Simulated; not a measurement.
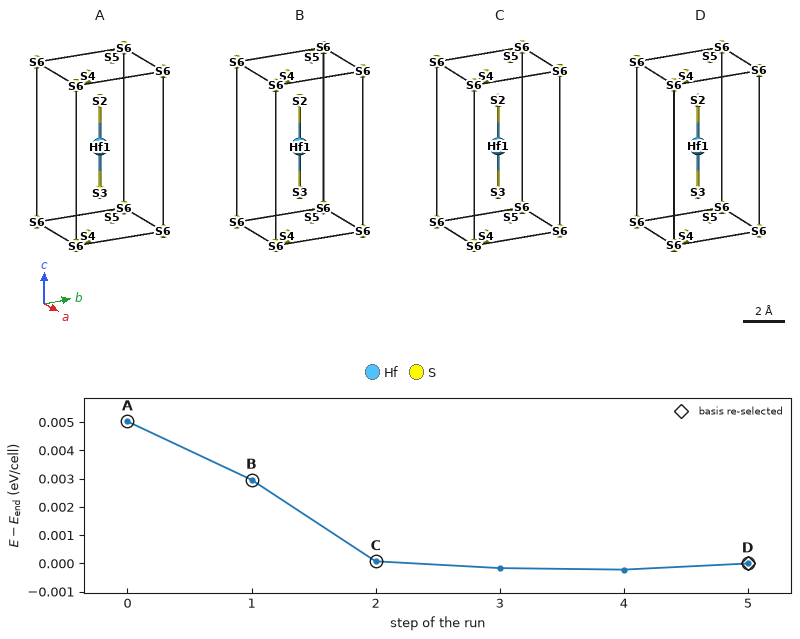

Frames of a relaxation of solid HfS5 (a generated structure, set up in Cmmm), marked on the history of the run. The picture is a ball-and-stick view of the cell of the calculation, seen slightly off an axis.

Method: DFT PBE, scalar-relativistic, plane waves, PAW. Settings: plane-wave cutoff 420 eV; k-point mesh 8 × 8 × 6; occupations gaussian; smearing width 0.1 eV; no spin polarisation; cell and atoms relaxed; force threshold 0.01 eV/Å; at most 80 steps.

What happens along the run?

The largest moves relative to the cell, 0.011 Å, are those of S4 and S5. S4 goes along [1 −1 0]. Hf stays in place. Cell: a = b 5.200 → 5.151 Å (−0.9 %), c 8.109 → 8.135 Å (+0.3 %), γ 102.4° → 104.5°. Volume −2.4 %. The space group stays Cmmm (No. 65). After 4 accepted moves (5 points after the start) the energy has fallen by 5.0 meV per cell of the calculation. Largest force component: 0.0086 eV/Å at the start, 0.0051 eV/Å at the end. The pressure goes from 0.08 to 0.01 GPa. The SCF was repeated once at an unchanged geometry on a basis and grid sized afresh for the cell, which shifted the energy by 0.2 meV per cell of the calculation at most. Energy changes below include the shifts from bases selected anew. From step 0 to 1: volume −0.3 %, energy −2.1 meV per cell of the calculation. From step 1 to 2: volume −1.6 %, energy −2.9 meV per cell of the calculation. From step 2 to 5: volume −0.6 %, energy −0.1 meV per cell of the calculation.

```json
{"step": "0", "E − E(0), meV/atom": "0.00", "largest force component, eV/Å": "0.0086", "pressure, GPa": "0.08", "volume, Å³/atom": "35.700", "note": ""}
{"step": "1", "E − E(0), meV/atom": "-0.34", "largest force component, eV/Å": "0.0210", "pressure, GPa": "-0.03", "volume, Å³/atom": "35.595", "note": ""}
{"step": "2", "E − E(0), meV/atom": "-0.82", "largest force component, eV/Å": "0.0359", "pressure, GPa": "-0.07", "volume, Å³/atom": "35.030", "note": ""}
{"step": "3", "E − E(0), meV/atom": "-0.87", "largest force component, eV/Å": "0.0200", "pressure, GPa": "-0.04", "volume, Å³/atom": "34.884", "note": ""}
{"step": "4", "E − E(0), meV/atom": "-0.87", "largest force component, eV/Å": "0.0051", "pressure, GPa": "0.01", "volume, Å³/atom": "34.833", "note": ""}
{"step": "5", "E − E(0), meV/atom": "-0.84", "largest force component, eV/Å": "0.0051", "pressure, GPa": "0.01", "volume, Å³/atom": "34.833", "note": "same geometry, new basis"}
```

Limits of the set-up: without a dispersion correction the spacing of layers or molecules that only dispersion holds together is unreliable.

Cost: the PBE cell relaxation behind this (6 atoms in its input) took 8.2 min of wall time on one thread of Intel Xeon at 2.5 GHz (Skylake/Cascade Lake), with a peak memory of 0.76 GiB. Launch command: `dft run input.yaml --threads 1 --pin off --max-ram 2560MiB --backend cpu --events-out ev --progress --plain --runs-dir out`. The host was shared, so the time is rough. The program was a development build.
